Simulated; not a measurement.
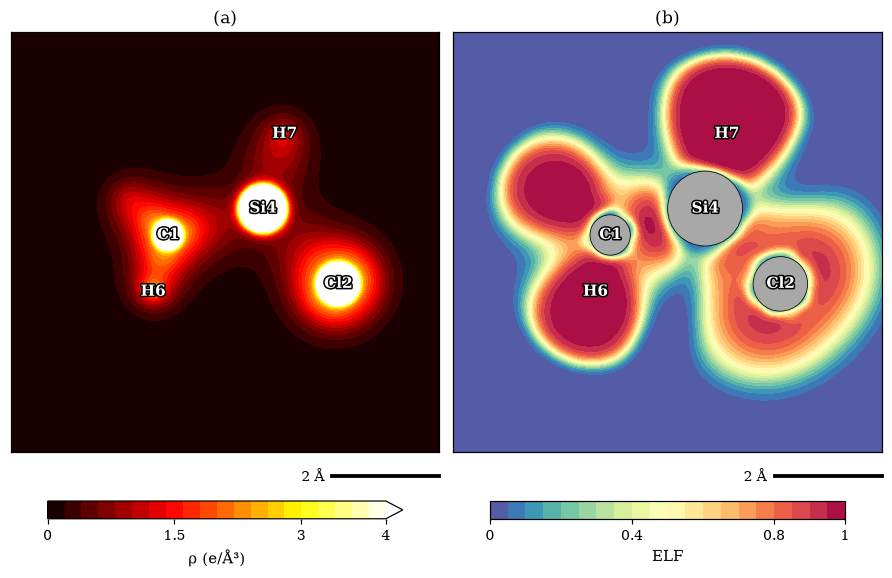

Figure. CH₃Cl₂Si (charge +1). (a) total electron density; (b) ELF on the plane of atoms C1, Si4 and Cl2. Grey discs cover the atomic cores in the ELF map.

Geometry: r2SCAN-D4/def2-SVP.

Level of theory: isolated molecule in a Gaussian basis; Kohn-Sham density functional theory, functional PBE0.

Input file:

```
crystal:
  periodic: [false, false, false]
  atoms:
    - {symbol: C, position_ang: [0.210489, 0.443275, 0.926064]}
    - {symbol: Cl, position_ang: [-1.433872, 3.008765, -0.360118]}
    - {symbol: Cl, position_ang: [0.893317, 0.387273, -0.858422]}
    - {symbol: Si, position_ang: [0.241259, 2.181282, 0.323358]}
    - {symbol: H, position_ang: [0.993642, 0.052906, 1.590277]}
    - {symbol: H, position_ang: [-0.727334, -0.128423, 0.936334]}
    - {symbol: H, position_ang: [1.411877, 3.040585, 0.547031]}
basis:
  gaussian: {orbitals: def2-TZVPD}
total_charge: 1
hamiltonian: {xc: pbe0}
output: {forces: true, orbitals: {seedname: orbitals}}
```

Command:

```sh
dft run input.yaml --threads 2 --pin off --max-ram 4350MiB --events-out events.jsonl --progress --plain --runs-dir runs
```

### Interpret the plot.

- The section cuts through C, Cl, Si and H sites.
- C–Si (1.84 Å): ρ is about 1 e/Å³ halfway; the ELF peaks at about 0.95 between the atoms, as expected for a covalent bond.
- Si–Cl (1.99 Å): the density is about 1 e/Å³ at the midpoint; the ELF peaks at about 0.85 between the atoms (a shared but strongly polarised pair).
- C–H (1.10 Å): ρ at the midpoint is about 2.1 e/Å³; the ELF climbs to about 1 towards the hydrogen, as it does in any bond to H (a covalent bond by its length).
- Si–H (1.47 Å): the density is about 0.88 e/Å³ at the midpoint; the ELF climbs to about 1 towards the hydrogen.
- The ELF also peaks beside Cl2, away from the bonds: lone-pair regions.

Run time: the run behind this (7 atoms in its input) needed 7.8 s of wall time on 2 threads of Intel Xeon Platinum 8488C (Sapphire Rapids). The host was shared with other jobs. The program was a development build.
